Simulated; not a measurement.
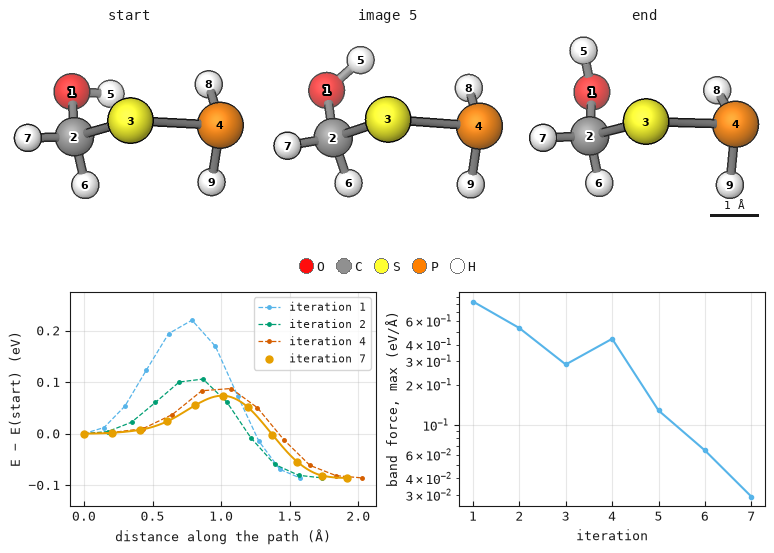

A search for the minimum-energy path of CH₅OPS by the nudged elastic band. Images are numbered from 0 (start) to 10 (end). The plot follows the band through its iterations. The picture is a ball-and-stick view, seen from a free direction.

Method: RKS PBE0/def2-SVP. Set-up: 9 movable images; climbing image; force threshold 0.05 eV/Å; iteration limit 60; starting path by image-dependent pair potential.

Judge this run.

The result is final at these settings. The band converged in 7 iterations. The largest component of the band force went from 0.84 to 0.029 eV/Å. The climbing image converged on the top of the path. Its vibrational analysis gives one imaginary mode (411i cm⁻¹), as a transition state must have. The first iteration put the highest image at 0.220 eV. The highest point, image 5, lies 0.074 eV above the start and 0.160 eV above the end; the end is at −0.086 eV relative to the start.

Wall-clock times: PBE0/def2-SVP vibrational analysis, 54 s; PBE0/def2-SVP path search (9 atoms), 1.7 min. They ran on one thread of AMD EPYC 9R45 (Zen 5). The times give a sense of scale, and aren't a controlled comparison. The hosts were shared with other jobs. The program was a development build.
